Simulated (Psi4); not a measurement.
**Si2H5Cl (SMILES [SiH3][SiH2]Cl) at B3LYP/cc-pVDZ**

Aim: the vertical singlet–triplet gap of Si2H5Cl at B3LYP/cc-pVDZ, from 2 runs. 

Program for the calculation: Psi4 1.11.

1 further run of the same task is left out (set aside as unsound or not needed).

## Step 1: Starting point

The species is Si2H5Cl (8 atoms), meant as a singlet with charge 0. As SMILES, `[SiH3][SiH2]Cl`. The coordinates come from a PBE0-D4/def2-TZVP relaxation.

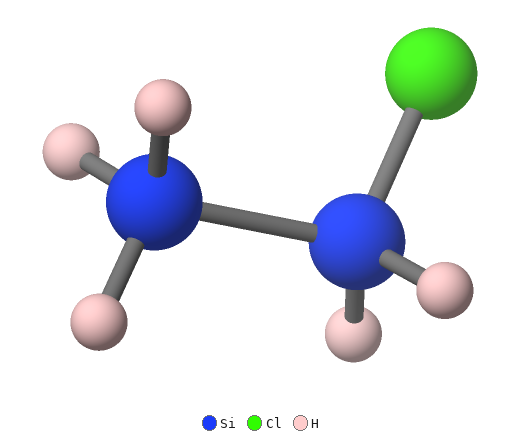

The structure, seen from a chosen angle (silicon blue, chlorine green, hydrogen pink).

## Step 2: Energy and gradient at B3LYP/cc-pVDZ

job.json reads:

```json
{
 "schema_name": "qcschema_input",
 "schema_version": 1,
 "molecule": {
  "schema_name": "qcschema_molecule",
  "schema_version": 2,
  "symbols": ["Si", "Si", "Cl", "H", "H", "H", "H", "H"],
  "geometry": [-1.33509151, 1.6663605, -0.73756011, 1.08356896, -1.77407489, 0.61586174, 4.59505804, -0.47791174, 1.71587132, -3.87960773, 0.77497668, -1.53634734, -0.06481761, 2.91150104, -2.91017823, -1.61477097, 3.50676477, 1.36457123, -0.07899055, -3.06664756, 2.81833754, 1.46869514, -3.64887217, -1.43600288],
  "molecular_charge": 0,
  "molecular_multiplicity": 1,
  "fix_symmetry": "c1"
 },
 "driver": "gradient",
 "model": {
  "method": "b3lyp",
  "basis": "cc-pVDZ"
 },
 "keywords": {
  "puream": true,
  "e_convergence": 1e-09,
  "d_convergence": 1e-08,
  "scf_type": "pk",
  "dft_radial_points": 99,
  "dft_spherical_points": 590
 }
}
```

Launch:

```console
$ psi4 --qcschema job.json -n 1 --memory 2200MB
```

stdout:

```text
[...]
  Running in c1 symmetry.
[...]
  Nuclear repulsion =  191.508261892085386
[...]
  Multiplicity = 1
[...]
  Nalpha       = 25
  Nbeta        = 25
[...]
    Number of basis functions: 79
[...]
   @RKS iter   1: -1042.22780783455005   -3.01219e-01   3.23527e-03 DIIS/ADIIS
[...]
   @RKS iter  10: -1042.27886375329354   -7.04858e-12   2.57004e-09 DIIS
[...]
    Orbital Energies [Eh]
    ---------------------
    Doubly Occupied:
       1A   -101.532977     2A    -66.176615     3A    -66.143020
       4A     -9.453457     5A     -7.213518     6A     -7.207210
       7A     -7.207197     8A     -5.322677     9A     -5.293208
      10A     -3.683374    11A     -3.679671    12A     -3.679591
      13A     -3.651400    14A     -3.651206    15A     -3.651110
      16A     -0.827819    17A     -0.576339    18A     -0.515183
      19A     -0.394812    20A     -0.389751    21A     -0.361659
      22A     -0.356926    23A     -0.351363    24A     -0.314947
      25A     -0.290592
[...]
  @RKS Final Energy: -1042.27886375329354
   => Energetics <=
    Nuclear Repulsion Energy =            191.5082618920853861
    One-Electron Energy =               -1822.4263295258820108
    Two-Electron Energy =                 646.6562806862500565
    DFT Exchange-Correlation Energy =     -58.0170768057467967
    Empirical Dispersion Energy =           0.0000000000000000
    VV10 Nonlocal Energy =                  0.0000000000000000
    Total Energy =                      -1042.2788637532935354
[...]
 Multipole Moments:
 ------------------------------------------------------------------------------------
     Multipole            Electronic (a.u.)      Nuclear  (a.u.)        Total (a.u.)
 ------------------------------------------------------------------------------------
 L = 1.  Multiply by 2.5417464519 to convert [e a0] to [Debye]
 Dipole X            :          6.9090681           -7.4416977           -0.5326297
 Dipole Y            :         -0.9649509            0.8721677           -0.0927832
 Dipole Z            :          2.6498732           -2.8305720           -0.1806988
 Magnitude           :                                                    0.5700483
[...]
  -Total Gradient:
     Atom            X                  Y                   Z
    ------   -----------------  -----------------  -----------------
       1        0.000663098737    -0.000497872625     0.000312406954
       2        0.011207096129     0.004538118030     0.003460270659
       3       -0.015288500041    -0.005235778261    -0.004845107110
       4        0.003249724734     0.000922786753     0.001047569692
       5       -0.001411555045    -0.001645599996     0.002693452796
       6        0.000463000525    -0.002346816590    -0.002483294180
       7        0.001554014225     0.001754764243    -0.002818954335
       8       -0.000435450776     0.002514735594     0.002633563923
[...]
```

The result, in JSON:

```text
{
 "driver": "gradient",
 "model": {
  "method": "b3lyp",
  "basis": "cc-pVDZ"
 },
 "success": true,
 "return_result": [0.0006630987371804235, -0.0004978726253930359, 0.00031240695383862385, 0.011207096129278352, 0.004538118030106164, 0.0034602706592236597, -0.015288500041039349, -0.005235778261000433, -0.004845107109826725, 0.003249724733650247, 0.0009227867530223616, 0.00104756969169921, -0.0014115550449196185, -0.00164559999645357, 0.0026934527955201626, 0.00046300052481983156, -0.0023468165901879695, -0.0024832941797880287, 0.001554014224608706, 0.0017547642433612606, -0.002818954335285978, -0.0004354507756145834, 0.002514735593779946, 0.0026335639226682667],
 "properties": {
  "calcinfo_nbasis": 79,
  "calcinfo_nmo": 79,
  "calcinfo_nalpha": 25,
  "calcinfo_nbeta": 25,
  "calcinfo_natom": 8,
  "nuclear_repulsion_energy": 191.5082618920854,
  "return_energy": -1042.2788637532935,
  "return_gradient": [0.0006630987371804235, -0.0004978726253930359, 0.00031240695383862385, 0.011207096129278352, 0.004538118030106164, 0.0034602706592236597, -0.015288500041039349, -0.005235778261000433, -0.004845107109826725, 0.003249724733650247, 0.0009227867530223616, 0.00104756969169921, -0.0014115550449196185, -0.00164559999645357, 0.0026934527955201626, 0.00046300052481983156, -0.0023468165901879695, -0.0024832941797880287, 0.001554014224608706, 0.0017547642433612606, -0.002818954335285978, -0.0004354507756145834, 0.002514735593779946, 0.0026335639226682667],
  "scf_one_electron_energy": -1822.426329525882,
  "scf_two_electron_energy": 646.65628068625,
  "scf_xc_energy": -58.0170768057468,
  "scf_dipole_moment": [-0.5326296506756165, -0.09278317429832184, -0.18069880237457614],
  "scf_total_energy": -1042.2788637532935,
  "scf_total_gradient": [0.0006630987371804235, -0.0004978726253930359, 0.00031240695383862385, 0.011207096129278352, 0.004538118030106164, 0.0034602706592236597, -0.015288500041039349, -0.005235778261000433, -0.004845107109826725, 0.003249724733650247, 0.0009227867530223616, 0.00104756969169921, -0.0014115550449196185, -0.00164559999645357, 0.0026934527955201626, 0.00046300052481983156, -0.0023468165901879695, -0.0024832941797880287, 0.001554014224608706, 0.0017547642433612606, -0.002818954335285978, -0.0004354507756145834, 0.002514735593779946, 0.0026335639226682667],
  "scf_iterations": 10
 }
}
```

Run time: 87 s. Hardware: 1 thread of Intel Xeon Platinum 8259CL at 2.50GHz (Skylake/Cascade Lake), shared host; peak memory 1.3 GiB.

## Step 3: The triplet

calc.py reads:

```python
import psi4

psi4.set_memory('2200 MB')
psi4.set_num_threads(1)
psi4.set_output_file('output.dat', False)

molecule = psi4.geometry("""
0 3
Si
Si 1 2.337877
Cl 2 2.064511 1 108.68745
H 1 1.488032 2 109.60638 3 -179.90149
H 1 1.485871 4 109.27714 2 120.06502
H 1 1.485873 5 109.49243 4 -119.66988
H 2 1.484829 3 107.737 1 -121.39253
H 2 1.484843 7 108.84859 3 116.56042
symmetry c1
""")

psi4.set_options({
    'reference': 'uks',
    'puream': True,
    'e_convergence': 1e-09,
    'd_convergence': 1e-08,
    'scf_type': 'pk',
    'dft_radial_points': 99,
    'dft_spherical_points': 590,
    'maxiter': 100,
})

e_tot, wfn = psi4.gradient("b3lyp/cc-pVDZ", return_wfn=True)
psi4.oeprop(wfn, "WIBERG_LOWDIN_INDICES", "LOWDIN_CHARGES", "QUADRUPOLE")
print('gradient / Eh bohr^-1')
print(e_tot.np.round(6))
print(f'energy = {wfn.energy():.10f} Eh')
```

Launch:

```console
$ python calc.py
```

output.dat:

```text
[...]
  Running in c1 symmetry.
[...]
  Nuclear repulsion =  191.508280446537668
[...]
  Multiplicity = 3
[...]
  Nalpha       = 26
  Nbeta        = 24
[...]
    Number of basis functions: 79
[...]
   @UKS iter   1: -1041.98698520788753   -6.03957e-02   3.52433e-03 DIIS/ADIIS
[...]
   @UKS iter  15: -1042.06530354129768   -7.27596e-12   6.41109e-09 DIIS
[...]
   @S^2 Observed:                2.003150923E+00
[...]
  @UKS Final Energy: -1042.06530354129768
   => Energetics <=
    Nuclear Repulsion Energy =            191.5082804465376682
    One-Electron Energy =               -1821.5866028104742327
    Two-Electron Energy =                 645.9876569122587853
    DFT Exchange-Correlation Energy =     -57.9746380896198090
    Empirical Dispersion Energy =           0.0000000000000000
    VV10 Nonlocal Energy =                  0.0000000000000000
    Total Energy =                      -1042.0653035412976806
[...]
  -Total Gradient:
     Atom            X                  Y                   Z
    ------   -----------------  -----------------  -----------------
       1        0.000069770724    -0.004994065646     0.010948471472
       2        0.000047698821    -0.051872507879    -0.004168705493
       3       -0.000010382193     0.058650787432    -0.025177751010
       4       -0.000063775622    -0.009025234021     0.011370981911
       5        0.007228789523     0.000394620120    -0.002770793719
       6       -0.007265340794     0.000419927848    -0.002713471479
       7       -0.007996713795     0.003202510122     0.006257812371
       8        0.007989938619     0.003219907130     0.006250248648
[...]
 Multipole Moments:
 ------------------------------------------------------------------------------------
     Multipole            Electronic (a.u.)      Nuclear  (a.u.)        Total (a.u.)
 ------------------------------------------------------------------------------------
 L = 1.  Multiply by 2.5417464519 to convert [e a0] to [Debye]
 Dipole X            :          0.0021215           -0.0016957            0.0004258
 Dipole Y            :         -5.5506762            5.7064028            0.1557267
 Dipole Z            :          5.2225324           -5.6203767           -0.3978443
 Magnitude           :                                                    0.4272366
 L = 2.  Multiply by 1.3450342976 to convert [e a0^2] to [Debye ang]
 Quadrupole XX       :        -52.7300096           20.9319448          -31.7980649
 Quadrupole XY       :          0.0069358           -0.0053668            0.0015689
[...]
```

The script printed:

```text
gradient / Eh bohr^-1
[[ 7.0000e-05 -4.9940e-03  1.0948e-02]
 [ 4.8000e-05 -5.1873e-02 -4.1690e-03]
 [-1.0000e-05  5.8651e-02 -2.5178e-02]
 [-6.4000e-05 -9.0250e-03  1.1371e-02]
 [ 7.2290e-03  3.9500e-04 -2.7710e-03]
 [-7.2650e-03  4.2000e-04 -2.7130e-03]
 [-7.9970e-03  3.2030e-03  6.2580e-03]
 [ 7.9900e-03  3.2200e-03  6.2500e-03]]
energy = -1042.0653035413 Eh
```

Wall time 1.7 min (1 thread of Intel Xeon Platinum 8259CL at 2.50GHz (Skylake/Cascade Lake), shared host); peak memory 1.3 GiB.

## Step 4: Outcome

At B3LYP/cc-pVDZ:

| quantity | value |
| --- | --- |
| singlet: total energy | -1042.27886 Eh |
| singlet: dipole moment | 1.45 D |
| singlet: HOMO energy | -7.91 eV |
| singlet: LUMO energy | -0.47 eV |
| singlet: HOMO–LUMO gap | 7.44 eV |
| singlet: largest force on an atom | 0.868 eV/Å |
| triplet: total energy | -1042.06530 Eh |
| triplet: dipole moment | 1.09 D |
| triplet: HOMO energy (highest over α and β) | -2.28 eV |
| triplet: ⟨S²⟩ | 2.003 |
| triplet: largest force on an atom | 3.282 eV/Å |
| vertical energy of the triplet above the singlet | 5.811 eV |

In words: At this shape the triplet lies 5.81 eV (134 kcal/mol) above the singlet. The largest force (singlet) is 0.87 eV/Å: the shape isn't a stationary point for this species at this level.
